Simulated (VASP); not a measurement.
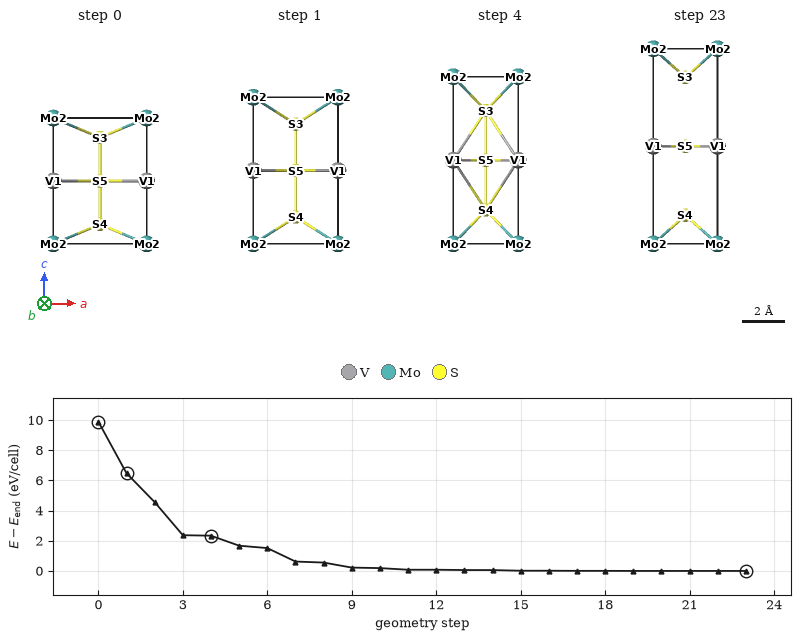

Frames of a relaxation of solid VMoS₃ (a generated structure, set up in P4/mmm), marked on the history of the run. Style: ball-and-stick. Shown: the cell of the calculation, along the b axis.

The run lets cell and atoms move.

Theory: VASP 6.6.1, Kohn-Sham DFT of a periodic cell, PBE, VASP PAW PBE potentials, recommended.

The input:
```
ALGO = Fast ; EDIFF = 1E-4
EDIFFG = -0.08 ; ENCUT = 520
GGA = PE ; IBRION = 2
ISIF = 3 ; ISMEAR = 0
ISPIN = 2 ; LASPH = T
LCHARG = F ; LMAXMIX = 4
LORBIT = 11 ; LREAL = F
LWAVE = F ; MAGMOM = 2 1 0 0 0
NELM = 60 ; NSW = 24
PREC = Normal ; SIGMA = 0.15
```

Run as
```bash
cat potpaw_PBE.64/V_sv/POTCAR potpaw_PBE.64/Mo_sv/POTCAR potpaw_PBE.64/S/POTCAR > POTCAR
mpirun -np 1 vasp_std > vasp.out
```

Q: What happens along the run?

A: The relaxation stopped without meeting its thresholds, so the last structure isn't shown to be converged. The largest moves relative to the cell, 0.080 Å, are those of S3 and S4. S3 goes along +c. V and Mo stay in place. Cell: a = b 4.541 → 3.124 Å (−31.2 %), c 6.122 → 9.494 Å (+55.1 %). Volume −26.6 %. Near-neighbour distances that change, for instance: V1–Mo2 3.061 → 4.747 Å, S3–S5 2.110 → 3.353 Å, V1–S5 3.211 → 2.209 Å, S3–S4 1.901 → 2.788 Å. Bonds break, among them: S3–S4 (1.90 → 2.79 Å), S3–S5 (2.11 → 3.35 Å), S4–S5 (2.11 → 3.35 Å). The space group stays P4/mmm (No. 123). The energy falls by 9.899 eV per cell of the calculation in 23 geometry steps. The largest force component goes from 3.6 to 0.082 eV/Å. The pressure goes from −0.94 to −0.63 GPa. The volume changes by over a tenth within one run on a fixed set of plane waves, so the end point should be relaxed again from the new cell. From step 0 to 1: S atoms move most (0.20 Å), volume −4.2 %, energy −3.420 eV per cell of the calculation. From step 1 to 4: S atoms move most (0.16 Å), volume −33.0 %, energy −4.142 eV per cell of the calculation. From step 4 to 23: S atoms move most (0.53 Å), volume +14.3 %, energy −2.337 eV per cell of the calculation.

```json
{"step": "0", "E − E(0), meV/atom": "0.00", "largest force component, eV/Å": "3.5723", "pressure, GPa": "-0.94", "volume, Å³/atom": "25.252"}
{"step": "1", "E − E(0), meV/atom": "-684.09", "largest force component, eV/Å": "1.0414", "pressure, GPa": "-9.97", "volume, Å³/atom": "24.189"}
{"step": "2", "E − E(0), meV/atom": "-1067.49", "largest force component, eV/Å": "1.8999", "pressure, GPa": "-10.91", "volume, Å³/atom": "22.260"}
{"step": "3", "E − E(0), meV/atom": "-1505.79", "largest force component, eV/Å": "3.9483", "pressure, GPa": "-2.26", "volume, Å³/atom": "16.605"}
{"step": "4", "E − E(0), meV/atom": "-1512.46", "largest force component, eV/Å": "4.0459", "pressure, GPa": "0.31", "volume, Å³/atom": "16.208"}
{"step": "5", "E − E(0), meV/atom": "-1645.00", "largest force component, eV/Å": "0.9258", "pressure, GPa": "28.27", "volume, Å³/atom": "14.329"}
{"step": "6", "E − E(0), meV/atom": "-1676.63", "largest force component, eV/Å": "2.1743", "pressure, GPa": "17.88", "volume, Å³/atom": "14.825"}
{"step": "7", "E − E(0), meV/atom": "-1855.13", "largest force component, eV/Å": "0.0282", "pressure, GPa": "9.57", "volume, Å³/atom": "16.033"}
{"step": "8", "E − E(0), meV/atom": "-1868.79", "largest force component, eV/Å": "1.0565", "pressure, GPa": "7.29", "volume, Å³/atom": "16.516"}
{"step": "9", "E − E(0), meV/atom": "-1935.36", "largest force component, eV/Å": "0.0561", "pressure, GPa": "-0.45", "volume, Å³/atom": "17.769"}
{"step": "10", "E − E(0), meV/atom": "-1942.16", "largest force component, eV/Å": "0.5152", "pressure, GPa": "-3.47", "volume, Å³/atom": "18.410"}
{"step": "11", "E − E(0), meV/atom": "-1963.81", "largest force component, eV/Å": "0.6818", "pressure, GPa": "-0.59", "volume, Å³/atom": "18.275"}
{"step": "12", "E − E(0), meV/atom": "-1963.86", "largest force component, eV/Å": "0.6581", "pressure, GPa": "-0.65", "volume, Å³/atom": "18.280"}
{"step": "13", "E − E(0), meV/atom": "-1967.97", "largest force component, eV/Å": "0.3011", "pressure, GPa": "0.93", "volume, Å³/atom": "18.146"}
{"step": "14", "E − E(0), meV/atom": "-1968.35", "largest force component, eV/Å": "0.1412", "pressure, GPa": "1.00", "volume, Å³/atom": "18.091"}
{"step": "15", "E − E(0), meV/atom": "-1977.01", "largest force component, eV/Å": "0.0604", "pressure, GPa": "1.38", "volume, Å³/atom": "18.076"}
{"step": "16", "E − E(0), meV/atom": "-1977.09", "largest force component, eV/Å": "0.0894", "pressure, GPa": "1.81", "volume, Å³/atom": "18.086"}
{"step": "17", "E − E(0), meV/atom": "-1978.68", "largest force component, eV/Å": "0.0995", "pressure, GPa": "0.58", "volume, Å³/atom": "18.327"}
{"step": "18", "E − E(0), meV/atom": "-1978.68", "largest force component, eV/Å": "0.1157", "pressure, GPa": "0.57", "volume, Å³/atom": "18.353"}
{"step": "19", "E − E(0), meV/atom": "-1979.81", "largest force component, eV/Å": "0.0491", "pressure, GPa": "-0.43", "volume, Å³/atom": "18.500"}
{"step": "20", "E − E(0), meV/atom": "-1979.85", "largest force component, eV/Å": "0.0920", "pressure, GPa": "-0.43", "volume, Å³/atom": "18.526"}
{"step": "21", "E − E(0), meV/atom": "-1979.68", "largest force component, eV/Å": "0.1366", "pressure, GPa": "-0.66", "volume, Å³/atom": "18.579"}
{"step": "22", "E − E(0), meV/atom": "-1979.83", "largest force component, eV/Å": "0.0920", "pressure, GPa": "-1.21", "volume, Å³/atom": "18.547"}
{"step": "23", "E − E(0), meV/atom": "-1979.82", "largest force component, eV/Å": "0.0818", "pressure, GPa": "-0.63", "volume, Å³/atom": "18.531"}
```

Limits of the set-up: only the magnetic order of this start and cell was tried (total moment 1.5 μB per cell).

The PBE cell relaxation behind this (5 atoms in its input) lasted 9.7 min of wall time on one MPI rank of AMD EPYC 7R43 (Zen 3). The host was shared, so the time is rough.
